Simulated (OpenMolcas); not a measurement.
# AlNH2Cl (SMILES [NH2][Al][Cl]): a chain of runs, part 3 of 4

OpenMolcas 26.06. Earlier steps stand in the parts before.

**5. An energy scan at SC-NEVPT2(3,3)/ANO-RCC-VDZP (DKH2, pt2 variant SC-NEVPT2) (run 4)**

Contents of step4.input:

```
>>> EXPORT MOLCAS_PRINT=2
>>> COPY $CurrDir/step2.RasOrb $Project.RasOrb
>>> ForEach K in (1, 2, 3, 4, 5, 6, 7, 8, 9)

&gateway
 coord
 $CurrDir/point$K.xyz
 basis
 ANO-RCC-VDZP
 group
 NoSym

&seward

&rasscf
 fileorb
 $Project.RasOrb
 spin
 2
 nactel
 3 0 0
 inactive
 18
 ras2
 3
 orblisting
 Nothing
 orbappear
 Compact

&caspt2
 sc-nevpt2
 frozen
 11
>>> EndDo
```

Command:

```sh
$ export MOLCAS_MEM=1860
$ pymolcas step4.input > step4.log
```

Output:

```text
--- Start Module: gateway ---

                                              &GATEWAY

                       available to each process: 1.9 GB of memory, 1 thread

++    Symmetry information:
      ---------------------

                    Character Table for C1

                             E
                    a        1  x, y, xy, Rz, z, xz, Ry, yz, Rx, I
--

++    Basis set information:
      ----------------------

      Basis set label: N.ANO-RCC...3S2P1D.

      Electronic valence basis set:
      ------------------
      Associated Effective Charge   7.000000 au
      Associated Actual Charge      7.000000 au
      Nuclear Model: Point charge

      Shell  nPrim  nBasis  Cartesian Spherical Contaminant
         s      14       3        X
         p       9       2        X
         d       4       1                 X

      Basis set label: AL.ANO-RCC...4S3P1D.

      Electronic valence basis set:
      ------------------
      Associated Effective Charge  13.000000 au
      Associated Actual Charge     13.000000 au
      Nuclear Model: Point charge

      Shell  nPrim  nBasis  Cartesian Spherical Contaminant
         s      17       4        X
         p      12       3        X
         d       5       1                 X

      Basis set label: CL.ANO-RCC...4S3P1D.

      Electronic valence basis set:
      ------------------
      Associated Effective Charge  17.000000 au
      Associated Actual Charge     17.000000 au
      Nuclear Model: Point charge

      Shell  nPrim  nBasis  Cartesian Spherical Contaminant
         s      17       4        X
         p      12       3        X
         d       5       1                 X

      Basis set label: H.ANO-RCC...2S1P.

      Electronic valence basis set:
      ------------------
      Associated Effective Charge   1.000000 au
      Associated Actual Charge      1.000000 au
      Nuclear Model: Point charge

      Shell  nPrim  nBasis  Cartesian Spherical Contaminant
         s       8       2        X
         p       4       1        X
--

++    Molecular structure info:
      -------------------------

                    ************************************************
                    **** Cartesian Coordinates / bohr, angstrom ****
                    ************************************************

     Center  Label                x              y              z                     x              y              z
        1      N1              -0.753322       0.615299      -0.553612             -0.398641       0.325602      -0.292959
        2      AL2              1.045697      -0.808232       1.867316              0.553359      -0.427698       0.988141
        3      CL3              3.603708      -3.117481       0.832991              1.907000      -1.649700       0.440800
        4      H4              -2.159656       1.865541      -0.272988             -1.142841       0.987202      -0.144459
        5      H5              -0.502367       0.277038      -2.412914             -0.265841       0.146602      -1.276859

                    ***************************************
                    *    InterNuclear Distances / bohr    *
                    ***************************************

               1 N1            2 AL2           3 CL3           4 H4            5 H5
    1 N1       0.000000
    2 AL2      3.335237        0.000000
    3 CL3      5.902544        3.598038        0.000000
    4 H4       1.902533        4.690869        7.698706        0.000000
    5 H5       1.906411        4.679175        6.238470        3.138349        0.000000

                    *******************************************
                    *    InterNuclear Distances / angstrom    *
                    *******************************************

               1 N1            2 AL2           3 CL3           4 H4            5 H5
    1 N1       0.000000
    2 AL2      1.764931        0.000000
    3 CL3      3.123492        1.904000        0.000000
    4 H4       1.006777        2.482301        4.073980        0.000000
    5 H5       1.008829        2.476113        3.301256        1.660743        0.000000

                    **************************************
                    *    Valence Bond Angles / degree    *
                    **************************************
                          Atom centers                 Phi
                      4 H4       1 N1       5 H5       110.96
--

            Nuclear Potential Energy            127.02014804 au

--- Stop Module: gateway /rc=_RC_ALL_IS_WELL_ ---

--- Start Module: seward ---

                                              &SEWARD

                       available to each process: 1.9 GB of memory, 1 thread

               SEWARD will generate:
                  Multipole Moment integrals up to order  2
                  Kinetic Energy integrals
                  Nuclear Attraction integrals (point charge)
                  One-Electron Hamiltonian integrals
                  Velocity integrals
                  Relativistic Douglas-Kroll-Hess integrals:
                    - Parametrization         : EXP
                    - DKH order of Hamiltonian: 2
                    - DKH order of Properties : 0
                         - multipole moment operators
                         - electric potential operators
                         - contact operators
                  Orbital angular momentum around (  1.8084  -1.5397   0.8856 )
                  Velocity quadrupole around (  1.8084  -1.5397   0.8856 )
                  Atomic mean-field integrals
                  Two-Electron Repulsion integrals

[... 101 lines left out ...]
                                         RASSCF iterations: Energy and convergence statistics
[... 22 lines left out ...]
      conf/sym  111     Coeff  Weight
[... 24 lines left out ...]
      Final state energy(ies):
[... 104 lines left out ...]
      Spin density orbitals for root   1 are written to the SPDORB.1 file
[... 93 lines left out ...]
      Reference energy:        -759.0202862127
[... 16 lines left out ...]
      Total energy:            -759.3759467138
[... 277 lines left out ...]
      Convergence after 40 iterations
[... 16 lines left out ...]
      Natural orbitals and occupation numbers for root  1
[... 23 lines left out ...]
::    RASSCF root number  1 Total energy:   -759.04147123
[... 113 lines left out ...]
 ###    WARNING: User changed nr of frozen orbitals.                         ###
[... 84 lines left out ...]
      Total energy:            -759.3984354977
[... 15 lines left out ...]
      Reference weight:           0.88122
[... 283 lines left out ...]
      Note: transformation to natural orbitals
[... 12 lines left out ...]
      *                                                    Final results                                                     *
[... 20 lines left out ...]
      Von Neumann Entropy (Root   1) =  0.56220
[... 158 lines left out ...]
      Imaginary shift                            0.00
[... 40 lines left out ...]
      Reference weight:           0.87912
[... 27 lines left out ...]
::    SC-NEVPT2 Root  1     Total energy:   -759.39243808
[... 272 lines left out ...]
      printout of CI-coefficients larger than  0.05 for root  1
[... 13 lines left out ...]
++    Final optimization conditions:
[... 46 lines left out ...]
      Dipole Moment (debye):
[... 147 lines left out ...]
 Compute H0 matrices for state    1
[... 29 lines left out ...]
  FINAL SC-NEVPT2 RESULT:
[... 204 lines left out ...]
      Nuclear repulsion energy =   97.62793842
[... 89 lines left out ...]
      energy=    -758.973064
[... 18 lines left out ...]
      RASSCF energy for state  1                   -758.97306378
[... 113 lines left out ...]
      Natural orbitals for root   1 are written to the RASORB.1 file
[... 92 lines left out ...]
  FINAL PC-NEVPT2 RESULT:
[... 15 lines left out ...]
      Reference energy:        -758.9730637799
[... 270 lines left out ...]
                                         RASSCF iterations: Energy and convergence statistics
[... 22 lines left out ...]
      conf/sym  111     Coeff  Weight
[... 26 lines left out ...]
      Final state energy(ies):
[... 104 lines left out ...]
      Spin density orbitals for root   1 are written to the SPDORB.1 file
[... 93 lines left out ...]
      Reference energy:        -758.9464608220
[... 16 lines left out ...]
      Total energy:            -759.2920544416
[... 277 lines left out ...]
      Convergence after 23 iterations
[... 16 lines left out ...]
      Natural orbitals and occupation numbers for root  1
[... 23 lines left out ...]
::    RASSCF root number  1 Total energy:   -758.94404806
[... 115 lines left out ...]
 ###    WARNING: User changed nr of frozen orbitals.                         ###
[... 84 lines left out ...]
      Total energy:            -759.2831448149
[... 15 lines left out ...]
      Reference weight:           0.88589
[... 283 lines left out ...]
      Note: transformation to natural orbitals
[... 12 lines left out ...]
      *                                                    Final results                                                     *
[... 20 lines left out ...]
      Von Neumann Entropy (Root   1) =  0.75829
[... 160 lines left out ...]
      Imaginary shift                            0.00
[... 40 lines left out ...]
      Reference weight:           0.88632
[... 27 lines left out ...]
::    SC-NEVPT2 Root  1     Total energy:   -759.28174795
[... 272 lines left out ...]
      printout of CI-coefficients larger than  0.05 for root  1
[... 12 lines left out ...]
++    Final optimization conditions:
[... 46 lines left out ...]
      Dipole Moment (debye):
[... 13 lines left out ...]

++    Molecular charges:
      ------------------

      Mulliken spin population per centre
      ---------------------------

                N1      AL2     CL3     H4      H5
      Total    0.0000 -0.0000  1.0000 -0.0000 -0.0000

      Total electronic spin=    1.000000
--

      LoProp population analysis for root number:  1
      -----------------------------------------------

++    LoProp analysis:
      ----------------

++    Static properties:
      ------------------

      LoProp Charges per center

                   N1       AL2      CL3      H4       H5
      Nuclear      7.0000  13.0000  17.0000   1.0000   1.0000
      Electronic  -7.7815 -12.6468 -17.0000  -0.7856  -0.7861

      Total       -0.7815   0.3532  -0.0000   0.2144   0.2139
--

      Natural Bond Order analysis for root number:  1

++    Natural Bond Order analysis
      ---------------------------
      Based on LoProp computed density
      -------------------------------------------------------------------------------------
      Atom A       Atom B       Bond Order
        N1           AL2            0.785
      -------------------------------------------------------------------------------------
      NBO located      1.570 electrons involved in    1 bonds.
      NBO located      0.996 non-bonded electrons on atom N1
      NBO located      1.009 non-bonded electrons on atom AL2
      NBO located      0.997 non-bonded electrons on atom AL2
      NBO located      1.000 non-bonded electrons on atom AL2
      NBO located      0.998 non-bonded electrons on atom AL2
      NBO located      0.999 non-bonded electrons on atom AL2
      NBO located      1.000 non-bonded electrons on atom CL3
      NBO located      1.000 non-bonded electrons on atom CL3
      NBO located      1.000 non-bonded electrons on atom CL3
      NBO located      1.000 non-bonded electrons on atom CL3
      NBO located      1.000 non-bonded electrons on atom CL3
      NBO located      1.000 non-bonded electrons on atom CL3
      The remaining    7.050 electrons are to be considered as diffuse
--

--

      Average orbitals are written to the RASORB file
      Natural orbitals for root   1 are written to the RASORB.1 file
      Spin density orbitals for root   1 are written to the SPDORB.1 file

--- Stop Module: rasscf /rc=_RC_ALL_IS_WELL_ ---
--- Module rasscf spent 1 second ---

--- Start Module: caspt2 ---

                                              &CASPT2

                       available to each process: 1.9 GB of memory, 1 thread

 ###############################################################################
 ###    WARNING: User changed nr of frozen orbitals.                         ###
 ###############################################################################

++    Wave function specifications:
      -----------------------------

      Number of closed shell electrons          14
      Number of electrons in active shells       3
      Max number of holes in RAS1 space          0
      Max number of electrons in RAS3 space      0
      Number of inactive orbitals                7
      Number of active orbitals                  3
      Number of secondary orbitals              39
      Spin quantum number                      0.5
      State symmetry                             1
      Number of CSFs                             8
      Number of CASSCF root(s) available         1
      NEVPT2 state passed to geometry opt.       1
      A file JOBMIX will be created
      This is a CASSCF or RASSCF reference function
--

++    Orbital specifications:
      -----------------------

      Symmetry species                           1
                                                 a
      Frozen orbitals                           11
      Inactive orbitals                          7
      Active orbitals                            3
      Secondary orbitals                        39
      Deleted orbitals                           0
      Number of basis functions                 60
--

++    NEVPT2 specifications:
      ----------------------

      Type of calculation                        SS-NEVPT2
      Internal contraction for energies          partially and strongly contracted
                                                 (PC-NEVPT2 and SC-NEVPT2)
      Denominator threshold for SC-NEVPT2        1.00E-09
      Fock operator                              state-specific
      0th-order Hamiltonian                      DYALL
      IPEA shift                                 0.00
      Real shift                                 0.00
      Imaginary shift                            0.00
      The input orbitals will be transformed to quasi-canonical
--

--------------------------------------------------------------------------------
 Estimated memory requirements:
  POLY3 :                   250248
  RHS:                      287568
  SIGMA :                   315520
  PRPCTL:                        0
 Available workspace:    232488678

++ NEVPT2 computation for group   1

********************************************************************************
 Multi-State initialization phase begins for group   1
--------------------------------------------------------------------------------
********************************************************************************
 Compute H0 matrices for state    1
--------------------------------------------------------------------------------
--------------------------------------------------------------------------------
 H0 matrices have been computed.

********************************************************************************
  NEVPT2 EQUATION SOLUTION
--------------------------------------------------------------------------------

  Total nr of NEVPT2 parameters:
   Before reduction:       88365
   After  reduction:       84000

 Variance of |WF0>:       1.0320180966
-----------------------------------------------------------------------------------------------------------------------------

  FINAL PC-NEVPT2 RESULT:

      Reference energy:        -758.9435369705
      E2 (Non-variational):      -0.3377040721
      E2 (Variational):          -0.3377040721
      Total energy:            -759.2812410427
      Residual norm:              0.0000000000
      Reference weight:           0.88639

      Contributions to the PC-NEVPT2 correlation energy
      Active & Virtual Only:         -0.0077930637
      One Inactive Excited:          -0.0482662295
      Two Inactive Excited:          -0.2816447789

  FINAL SC-NEVPT2 RESULT:

      Reference energy:        -758.9435369705
      E2 (Non-variational):      -0.3377004390
      E2 (Variational):          -0.3377004390
      Total energy:            -759.2812374095
      Residual norm:              0.0000000000
      Reference weight:           0.88639

      Contributions to the SC-NEVPT2 correlation energy
      Active & Virtual only:         -0.0077930669
      One Inactive Excited:          -0.0482626273
      Two Inactive Excited:          -0.2816447448

   (Skip denominator check etc. with SC-NEVPT2 wavefunction)

   (Skipping property calculation,
    use PROP keyword to activate)
--

  Total SC-NEVPT2 energies:
::    SC-NEVPT2 Root  1     Total energy:   -759.28123741

  A NEW JOBIPH FILE NAMED 'JOBMIX' IS PREPARED.
********************************************************************************
--- Stop Module: caspt2 /rc=_RC_ALL_IS_WELL_ ---

>>> END FOREACH

.##################.
.# Happy landing! #.
.##################.

    Timing: Wall=36.37 User=31.80 System=3.31
```

Run time: 37 s. Hardware: 1 thread of AMD EPYC 9R45 (Zen 5), shared host; peak memory 0.41 GiB.

The scan, from its lowest point:

```tsv
Cl3–Al2 (Å)	energy (kJ/mol)
1.904	57.8
2.116	0.0
2.328	14.5
2.645	77.1
3.068	176.4
3.597	278.1
4.232	301.6
5.079	305.2
6.348	306.5
```

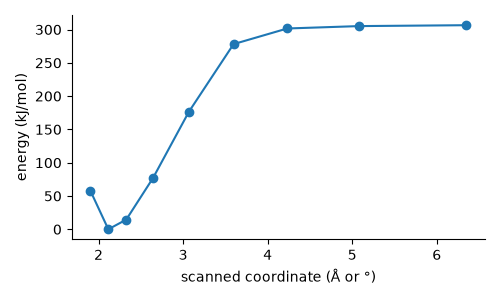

Energy along the scan.

(Part 3 of 4 ends here.)
